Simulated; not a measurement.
```yaml
crystal:
  periodic: [false, false, false]
  atoms:
    - {symbol: C, position_ang: [0.243696, 1.530374, -1.856608]}
    - {symbol: C, position_ang: [0.367223, 0.885989, -0.841176]}
    - {symbol: B, position_ang: [0.520950, 0.079756, 0.428798]}
    - {symbol: C, position_ang: [-0.486570, -1.026388, 0.854978]}
    - {symbol: H, position_ang: [0.136958, 2.100282, -2.750832]}
    - {symbol: H, position_ang: [1.360523, 0.295075, 1.049371]}
    - {symbol: H, position_ang: [0.051213, -1.967016, 1.025285]}
    - {symbol: H, position_ang: [-1.306111, -1.203776, 0.159028]}
    - {symbol: H, position_ang: [-0.903948, -0.767212, 1.836567]}
basis:
  gaussian: {orbitals: def2-TZVPP}
correlation: {method: ccsd_t}
```

Geometry: moved along internal coordinates away from the minimum.

Work out the structure from the coordinates.

It has 9 atoms: 3 carbon, 5 hydrogen and 1 boron (C₃H₅B). SMILES: `C#CBC`. It has no ring. Among its groups: alkyne, B–H bond. Coordination: 2 C linear; 1 B trigonal planar; 1 C tetrahedral.

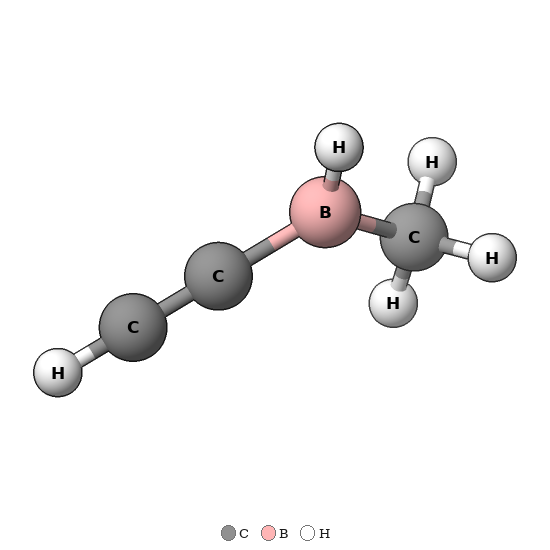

Simulated data, not a measurement (program: the program).

Timing: the run behind this (9 atoms in its input) took 30 s of wall time on 4 threads (processor not recorded). The program was a development build.
